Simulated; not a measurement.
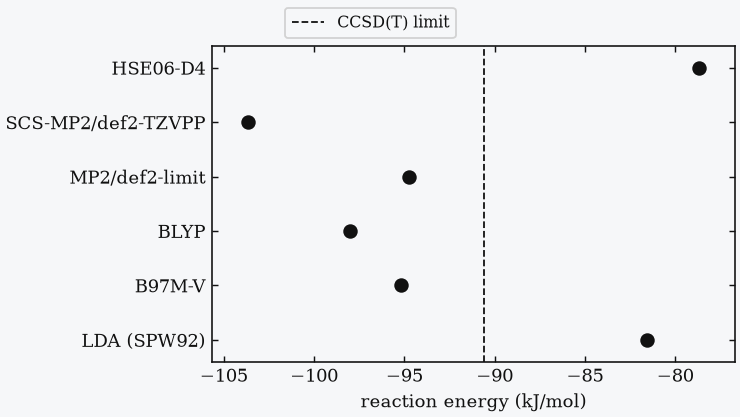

Electronic reaction energy of CH₆SSi₂ ([SiH3][SiH]1CS1) + H₂O (O) → CH₄OSSi (O[SiH]1CS1) + SiH₄ ([SiH4]) (SMILES in brackets) at several levels (functionals in def2-TZVPP unless a basis is named), isolated molecules at PBE0-D4 triple-zeta geometries, minima by their frequencies, no zero-point or thermal terms. The line is frozen-core CCSD(T) at the basis limit (MP2 extrapolated from triple and quadruple zeta, plus CCSD(T) less MP2 in a smaller set). No dispersion term is added to BLYP. The distance of SCS-MP2/def2-TZVPP to the limit includes basis error.

What range do the values span, the line included?

Answer. From −103.7 kJ/mol (SCS-MP2/def2-TZVPP) to −78.7 kJ/mol (HSE06-D4).

Which level comes closest to the line (CCSD(T) limit), and which misses most?

Answer. Closest MP2/def2-limit (−94.7 kJ/mol), against −90.6 kJ/mol; farthest SCS-MP2/def2-TZVPP (−103.7 kJ/mol).
